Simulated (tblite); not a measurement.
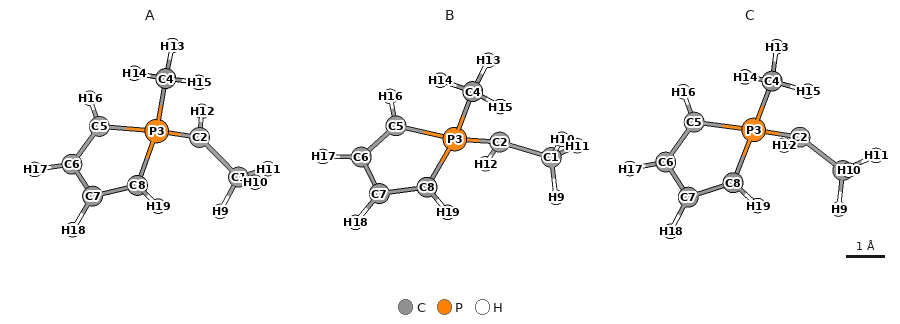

3 geometries from one relaxation of C₇H₁₁P, in shuffled order. A ball-and-stick model, seen at a tilt.

Level of theory: tblite 0.8.0, GFN2-xTB geometry optimisation, gas phase. 

Order the frames from highest to lowest energy.

Answer. A, C, B. They are steps 0, 69, 155, at +27.4 kcal/mol, +2.19 kcal/mol relative to the last. Over 155 geometry steps the energy falls by 27.4 kcal/mol. The largest move after the best rigid fit is that of H12, 1.53 Å. By element the largest moves are H 1.53 Å, C 0.63 Å, P 0.29 Å. Some distances before and after: C2–P3 1.586 → 1.728 Å, P3–C8 1.773 → 1.827 Å, C7–H18 1.121 → 1.079 Å, P3–C4 1.796 → 1.833 Å. Among the angles between lasting bonds that change: C2–P3–C8 116.5° → 131.4°, C4–P3–C8 114.0° → 103.0°, P3–C2–H12 118.9° → 109.3°. Cost: 1.3 s on 1 thread of Arm Neoverse V1, on a shared host.
